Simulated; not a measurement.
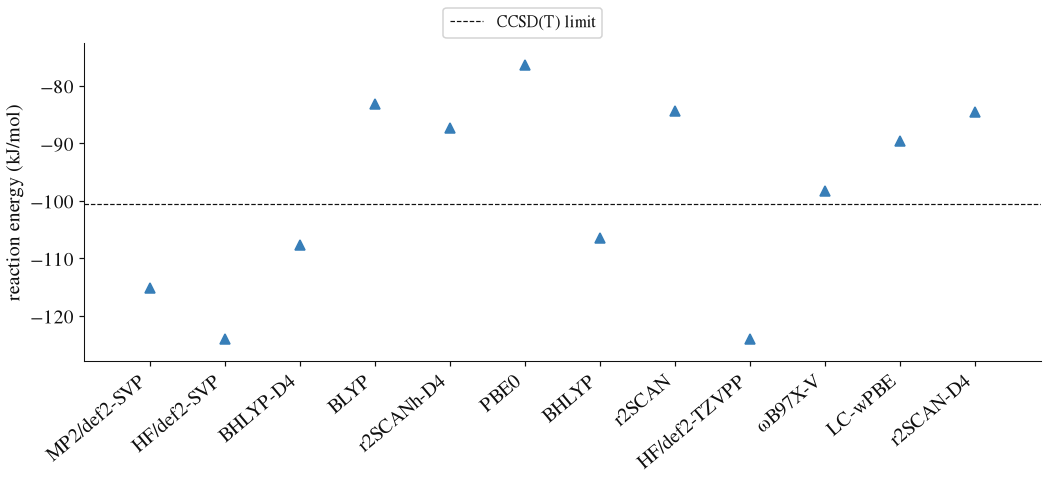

Electronic reaction energy of AlB₂SiH₇O (BOB[SiH2][AlH2]) + CH₅NSi (C1N[SiH2]1) → CH₆AlNSi ([AlH2][N]1C[SiH2]1) + B₂SiH₆O (BOB[SiH3]) (SMILES in brackets) at several levels (functionals in def2-TZVPP unless a basis is named), isolated molecules at PBE0-D4 triple-zeta geometries, minima by their frequencies, no zero-point or thermal terms. The line is frozen-core CCSD(T) at the basis limit (MP2 extrapolated from triple and quadruple zeta, plus CCSD(T) less MP2 in a smaller set). No dispersion term is added to BLYP, PBE0, BHLYP, r2SCAN and LC-wPBE. The distance of MP2/def2-SVP and HF/def2-SVP to the limit includes basis error.

What range do the values span, the line included?

Answer. From −124.1 kJ/mol (HF/def2-SVP) to −76.4 kJ/mol (PBE0).

Give the values.

Answer.
| level | kJ/mol | less CCSD(T) limit |
| --- | --- | --- |
| MP2/def2-SVP | −115.1 | −14.6 |
| HF/def2-SVP | −124.1 | −23.5 |
| BHLYP-D4 | −107.6 | −7.1 |
| BLYP | −83.2 | 17.3 |
| r2SCANh-D4 | −87.3 | 13.2 |
| PBE0 | −76.4 | 24.1 |
| BHLYP | −106.5 | −6.0 |
| r2SCAN | −84.3 | 16.2 |
| HF/def2-TZVPP | −124.0 | −23.4 |
| ωB97X-V | −98.3 | 2.3 |
| LC-wPBE | −89.5 | 11.0 |
| r2SCAN-D4 | −84.5 | 16.0 |
| CCSD(T) limit | −100.5 | 0.0 |

Caveats: one conformer of each flexible molecule.
